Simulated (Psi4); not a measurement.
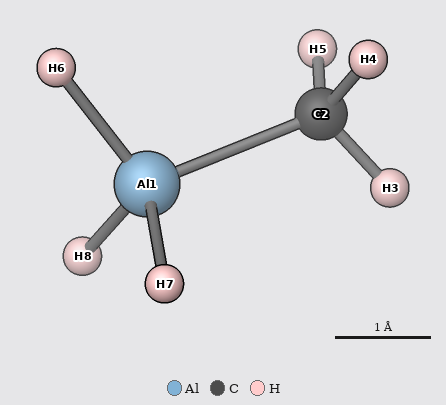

Fig. 1: The structure as given in the input (ball-and-stick view, seen at a tilt; atoms are numbered from 1 in the order of the input). Sticks mark near contacts. Bond lengths as drawn: Al–C 2.05 Å, Al–H 1.62 to 1.63 Å and C–H 1.10 Å.

Field calculation of CH6Al (charge −1)

The run: field calculation of CH6Al, charge −1, SMILES [H][Al-]([H])([H])[CH3]. Method and program: TPSS/aug-cc-pVTZ, RKS, sfX2C, in an applied electric field (Psi4 1.11).

The geometry comes from this level: GFN2-xTB.

Input file (run.py)
```python
import psi4

psi4.set_memory('1600 MB')
psi4.set_num_threads(1)
psi4.set_output_file('run.log', False)

mol = psi4.geometry("""
-1 1
Al
C 1 2.049248
H 2 1.100086 1 113.72128
H 2 1.100751 3 105.09571 1 124.60955
H 2 1.100523 3 105.07034 4 110.55009
H 1 1.625451 2 109.41406 3 176.99401
H 1 1.623717 6 109.45468 2 119.92408
H 1 1.625604 7 109.4934 6 -120.00812
units angstrom
symmetry c1
no_reorient
no_com
""")

psi4.set_options({
    'basis': 'aug-cc-pVTZ',
    'perturb_h': True,
    'perturb_with': 'dipole',
    'perturb_dipole': [0.0, 0.001, 0.0],
    'relativistic': 'x2c',
})

energy_value, wavefunction = psi4.energy('TPSS', return_wfn=True)
print(f'TPSS energy: {energy_value:.10f} Eh')
```

Run on 1 thread of Intel Xeon @ 2.50GHz (Skylake/Cascade Lake), 12 GiB of memory available, shared host.

Run as:
```bash
python run.py
```

The program's output
```
h
    h
    h

    -----------------------------------------------------------------------

    Memory:     1.5 GiB
    Threads:    1
                ecpint, einsums, f̶o̶r̶t̶e̶, gauxc, gcp, g̶d̶m̶a̶, geometric, g̶p̶u̶_̶d̶f̶c̶c̶,
                i̶n̶t̶e̶g̶r̶a̶t̶o̶r̶x̶x̶, i̶p̶i̶, libefp, m̶d̶i̶, m̶p̶2̶d̶, m̶r̶c̶c̶, ooo,
                o̶p̶e̶n̶f̶e̶r̶m̶i̶o̶n̶p̶s̶i̶4̶, pcmsolver, p̶s̶i̶4̶f̶o̶c̶k̶c̶i̶, p̶s̶i̶x̶a̶s̶,
                p̶y̶e̶i̶n̶s̶u̶m̶s̶, r̶e̶s̶p̶, s̶i̶m̶i̶n̶t̶, s̶n̶s̶m̶p̶2̶,
                v̶2̶r̶d̶m̶_̶c̶a̶s̶s̶c̶f̶

Relativistic analytic gradients are not implemented yet, re-routing to finite differences.

   => Loading Basis Set <=

    Name: AUG-CC-PVTZ
    Role: ORBITAL
    Keyword: BASIS

         ---------------------------------------------------------
                                   SCF
                              RKS Reference
                        1 Threads,   1525 MiB Core
         ---------------------------------------------------------

  ==> Geometry <==

    Molecular point group: c1
    Full point group: C1

    Geometry (in Angstrom), charge = -1, multiplicity = 1:

       Center              X                  Y                   Z               Mass
    ------------   -----------------  -----------------  -----------------  -----------------
         AL           0.000068453045    -0.000159495250    -0.676912122771    26.981538530000
         C            0.000068453045    -0.000159495250     1.372335877229    12.000000000000
         H            0.000068453045    -1.007302798170     1.814887088705     1.007825032230
         H           -0.874632647358     0.505125060331     1.809643854341     1.007825032230
         H            0.872254200323     0.506034032455     1.813029657857     1.007825032230
         H           -0.080324171827     1.530760820288    -1.217199978217     1.007825032230
         H           -1.284953785351    -0.832604034407    -1.217477412210     1.007825032230
         H            1.364940264392    -0.695843983662    -1.220728632257     1.007825032230

  Running in c1 symmetry.

  Rotational constants: A =      1.65727  B =      0.30950  C =      0.30946 [cm^-1]
  Rotational constants: A =  49683.61344  B =   9278.60255  C =   9277.44800 [MHz]
  Nuclear repulsion =   55.212209432543709

  Charge       = -1
  Multiplicity = 1
  Electrons    = 26
  Nalpha       = 13
  Nbeta        = 13

  ==> Algorithm <==

  SCF Algorithm Type is DF.
  DIIS enabled.
  MOM disabled.
  Fractional occupation disabled.
  Guess Type is SAD.
  Energy threshold   = 1.00e-06
  Density threshold  = 1.00e-06
  Integral threshold = 1.00e-12

  ==> Primary Basis <==

  Basis Set: AUG-CC-PVTZ
    Blend: AUG-CC-PVTZ
    Number of shells: 84
    Number of basis functions: 234
    Number of Cartesian functions: 264
    Spherical Harmonics?: true
    Max angular momentum: 3

  ==> DFT Potential <==

   => LibXC <=

    Version 7.1.2

   => Composite Functional: TPSS <=

    TPSS Meta-GGA XC Functional

    Deriv               =              1
    GGA                 =           TRUE
    Meta                =           TRUE

    Exchange Hybrid     =          FALSE
    MP2 Hybrid          =          FALSE

   => Exchange Functionals <=

    1.0000   XC_MGGA_X_TPSS

   => Correlation Functionals <=

    1.0000   XC_MGGA_C_TPSS

   => LibXC Density Thresholds  <==

    XC_MGGA_C_TPSS:  1.00E-15
    XC_MGGA_X_TPSS:  1.00E-15

   => Molecular Quadrature <=

    Radial Scheme          =       TREUTLER
    Pruning Scheme         =           NONE
    Nuclear Scheme         =       TREUTLER

    Blocking Scheme        =         OCTREE
    BS radius alpha        =              1
    Pruning alpha          =              1
    Radial Points          =             75
    Spherical Points       =            302
    Total Points           =         175544
    Total Blocks           =           1372
    Max Points             =            256
    Max Functions          =            234
    Weights Tolerance      =       1.00E-15

   => Loading Basis Set <=

    Name: (AUG-CC-PVTZ AUX)
    Role: JKFIT
    Keyword: DF_BASIS_SCF

   => Loading Basis Set <=

    Name: (AUG-CC-PVTZ AUX)
    Role: DECON
    Keyword: BASIS_RELATIVISTIC

  ==> Integral Setup <==

  DFHelper Memory: AOs need 0.227 GiB; user supplied 0.227 GiB.
  SCF_SUBTYPE=INCORE selected. In-core MEM_DF algorithm will be used.
  Using in-core AOs.

  ==> MemDFJK: Density-Fitted J/K Matrices <==

    J tasked:                   Yes
    K tasked:                    No
    wK tasked:                   No
    Memory [MiB]:               232
    Algorithm:                 Core
    Schwarz Cutoff:           1E-12
    Mask sparsity (%):       0.5077
    Fitting Condition:        1E-10

   => Auxiliary Basis Set <=

  Basis Set: (AUG-CC-PVTZ AUX)
    Blend: AUG-CC-PVTZ-JKFIT
    Number of shells: 156
    Number of basis functions: 526
    Number of Cartesian functions: 641
    Spherical Harmonics?: true
    Max angular momentum: 4

  Cached 33.4% of DFT collocation blocks in 0.877 [GiB].

 OEINTS: Using relativistic (X2C) overlap, kinetic, and potential integrals.
  Perturbing V by 0.001000 mu(y).

  perturb_with = DIPOLE         ------------------------------------------------------------
         Spin-Free X2C Integrals at the One-Electron Level (SFX2C-1e)
         ------------------------------------------------------------

  ==> X2C Options <==

    Computational Basis: AUG-CC-PVTZ
    X2C Basis: (AUG-CC-PVTZ AUX)
    The X2C Hamiltonian will be computed in the X2C Basis

    Perturbing V by 0.001000 mu(y).

    Comparing only 234 out of 283 elements of H_Dirac

    The 1-norm of |H_X2C - H_Dirac| is: 41.473261311547

    WARNING: The X2C and Dirac Hamiltonians have substatially different eigenvalues!
             This is probably caused by the recontraction of the basis set.

  Minimum eigenvalue in the overlap matrix is 6.5650767706E-05.
  Reciprocal condition number of the overlap matrix is 5.4124334129E-06.
    Using symmetric orthogonalization.

  ==> Pre-Iterations <==

  SCF Guess: Superposition of Atomic Densities via on-the-fly atomic UHF (no occupation information).

   -------------------------
    Irrep   Nso     Nmo
   -------------------------
     A        234     234
   -------------------------
    Total     234     234
   -------------------------

  ==> Iterations <==

                           Total Energy        Delta E     RMS |[F,P]|

   @DF-RKS iter SAD:  -283.83348184455315   -2.83833e+02   0.00000e+00
   @DF-RKS iter   1:  -284.12051742811150   -2.87036e-01   4.19126e-03 ADIIS/DIIS
   @DF-RKS iter   2:  -282.12326878255112    1.99725e+00   6.25041e-03 ADIIS/DIIS
   @DF-RKS iter   3:  -284.56492461986466   -2.44166e+00   1.27959e-03 ADIIS/DIIS
   @DF-RKS iter   4:  -284.63596286143780   -7.10382e-02   3.23322e-04 ADIIS/DIIS
   @DF-RKS iter   5:  -284.64020709646445   -4.24424e-03   8.98730e-05 DIIS
   @DF-RKS iter   6:  -284.64044982236027   -2.42726e-04   2.27475e-05 DIIS
   @DF-RKS iter   7:  -284.64046578207274   -1.59597e-05   6.32106e-06 DIIS
   @DF-RKS iter   8:  -284.64046752667326   -1.74460e-06   1.18844e-06 DIIS
   @DF-RKS iter   9:  -284.64046758607276   -5.93995e-08   2.14257e-07 DIIS
  Energy and wave function converged.

  ==> Post-Iterations <==

   Electrons on quadrature grid:
      Ntotal   =   26.0000201137 ; deviation = 2.011e-05

    Orbital Energies [Eh]
    ---------------------

    Doubly Occupied:

       1A    -55.509808     2A     -9.776629     3A     -3.744920
       4A     -2.297318     5A     -2.297219     6A     -2.297081
       7A     -0.437410     8A     -0.166216     9A     -0.166009
      10A     -0.165730    11A     -0.050062    12A     -0.048666
      13A     -0.046054

    Virtual:

      14A      0.098031    15A      0.100168    16A      0.101490
      17A      0.108178    18A      0.130467    19A      0.134344
      20A      0.141396    21A      0.162783    22A      0.166842
      23A      0.168223    24A      0.178491    25A      0.180232
      26A      0.182034    27A      0.205221    28A      0.208390
      29A      0.209027    30A      0.214511    31A      0.215470
      32A      0.231346    33A      0.262812    34A      0.264448
      35A      0.274827    36A      0.283450    37A      0.299155
      38A      0.301625    39A      0.338781    40A      0.340879
      41A      0.342172    42A      0.342195    43A      0.349899
      44A      0.378419    45A      0.381439    46A      0.386161
      47A      0.386340    48A      0.408838    49A      0.417379
      50A      0.418312    51A      0.440685    52A      0.450116
      53A      0.450139    54A      0.454345    55A      0.466497
      56A      0.467607    57A      0.476722    58A      0.494940
      59A      0.495880    60A      0.500455    61A      0.526458
      62A      0.530788    63A      0.531570    64A      0.541804
      65A      0.542814    66A      0.544493    67A      0.579585
      68A      0.583630    69A      0.583748    70A      0.601707
      71A      0.602127    72A      0.606655    73A      0.655027
      74A      0.655266    75A      0.662463    76A      0.700002
      77A      0.701495    78A      0.732150    79A      0.779107
      80A      0.779568    81A      0.799216    82A      0.824875
      83A      0.851608    84A      0.852392    85A      0.864345
      86A      0.876980    87A      0.877428    88A      0.903057
      89A      0.942774    90A      0.952272    91A      0.952637
      92A      0.972986    93A      1.000224    94A      1.000715
      95A      1.012803    96A      1.013269    97A      1.016894
      98A      1.038384    99A      1.071799   100A      1.072002
     101A      1.087007   102A      1.087309   103A      1.092641
     104A      1.092690   105A      1.121840   106A      1.142802
     107A      1.143155   108A      1.161486   109A      1.161636
     110A      1.174232   111A      1.174584   112A      1.203969
     113A      1.208858   114A      1.210350   115A      1.211522
     116A      1.212017   117A      1.251605   118A      1.253172
     119A      1.257966   120A      1.293350   121A      1.316489
     122A      1.326828   123A      1.327130   124A      1.333299
     125A      1.346669   126A      1.347141   127A      1.386253
     128A      1.386871   129A      1.410632   130A      1.485273
     131A      1.508681   132A      1.509213   133A      1.560439
     134A      1.594119   135A      1.622878   136A      1.623191
     137A      1.663031   138A      1.663762   139A      1.694703
     140A      1.730731   141A      1.742968   142A      1.743794
     143A      1.795017   144A      1.796196   145A      1.796405
     146A      1.818306   147A      1.832516   148A      1.833040
     149A      1.872154   150A      1.937436   151A      1.938494
     152A      2.034116   153A      2.035455   154A      2.061674
     155A      2.100466   156A      2.100641   157A      2.135921
     158A      2.204539   159A      2.204726   160A      2.589003
     161A      2.752851   162A      2.753060   163A      2.874353
     164A      2.985624   165A      3.079184   166A      3.252778
     167A      3.254715   168A      3.355228   169A      3.389919
     170A      3.391183   171A      3.423661   172A      3.424029
     173A      3.485247   174A      3.485487   175A      3.512946
     176A      3.726575   177A      3.727211   178A      3.733037
     179A      3.764502   180A      3.765401   181A      3.833620
     182A      3.956913   183A      3.957039   184A      4.032497
     185A      4.037975   186A      4.038087   187A      4.064202
     188A      4.075615   189A      4.076470   190A      4.077614
     191A      4.085589   192A      4.086536   193A      4.100103
     194A      4.105738   195A      4.132616   196A      4.133679
     197A      4.205644   198A      4.266928   199A      4.268352
     200A      4.297314   201A      4.358872   202A      4.359458
     203A      4.423373   204A      4.423919   205A      4.426767
     206A      4.447146   207A      4.550593   208A      4.574452
     209A      4.574708   210A      4.620694   211A      4.625155
     212A      4.626323   213A      4.686887   214A      4.687517
     215A      4.803563   216A      4.868570   217A      4.890164
     218A      4.890478   219A      4.982760   220A      4.983246
     221A      5.047375   222A      5.048291   223A      5.112048
     224A      5.387108   225A      5.404366   226A      5.542717
     227A      5.543865   228A      5.567496   229A      5.996973
     230A      6.033841   231A      6.034463   232A      6.612840
     233A      6.613053   234A     15.962666

    Final Occupation by Irrep:
              A
    DOCC [    13 ]
    NA   [    13 ]
    NB   [    13 ]

  @DF-RKS Final Energy:  -284.64046758607276

   => Energetics <=

    Nuclear Repulsion Energy =             55.2122094325437089
    One-Electron Energy =                -507.5661828250512144
    Two-Electron Energy =                 194.2636285101193607
    DFT Exchange-Correlation Energy =     -26.5501227036846252
    Empirical Dispersion Energy =           0.0000000000000000
    VV10 Nonlocal Energy =                  0.0000000000000000
    Total Energy =                       -284.6404675860727593

Computation Completed

Properties will be evaluated at   0.000000,   0.000000,   0.000000 [a0]

Properties computed using the SCF density matrix

 Multipole Moments:

 ------------------------------------------------------------------------------------
     Multipole            Electronic (a.u.)      Nuclear  (a.u.)        Total (a.u.)
 ------------------------------------------------------------------------------------

 L = 1.  Multiply by 2.5417464519 to convert [e a0] to [Debye]
 Dipole X            :          0.0017176           -0.0025456           -0.0008280
 Dipole Y            :         -0.0753724            0.0059313           -0.0694412
 Dipole Z            :         -1.1845168            2.2984970            1.1139803
 Magnitude           :                                                    1.1161428

 ------------------------------------------------------------------------------------

	total time  =        100 seconds =       1.67 minutes
```

Standard output
```
TPSS energy: -284.6404675861 Eh
```

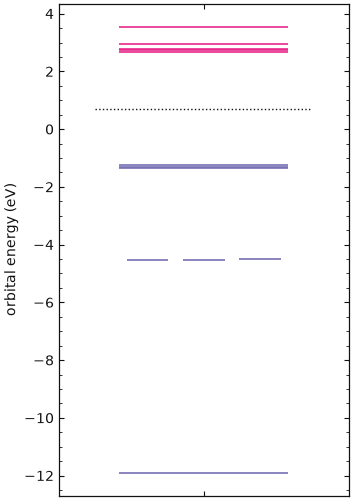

Fig. 2: Orbital energies near the frontier; the dotted line parts filled from empty levels, and levels within 0.02 eV of each other stand side by side. Highest filled −1.25 eV, lowest empty 2.67 eV, 3.92 eV apart.

Summary

- outcome: converged
- total energy: −284.640468 hartree
- basis functions: 234
- HOMO: −1.25 eV
- LUMO: 2.67 eV
- wall time: 1.7 min
- peak memory: 1.4 GiB
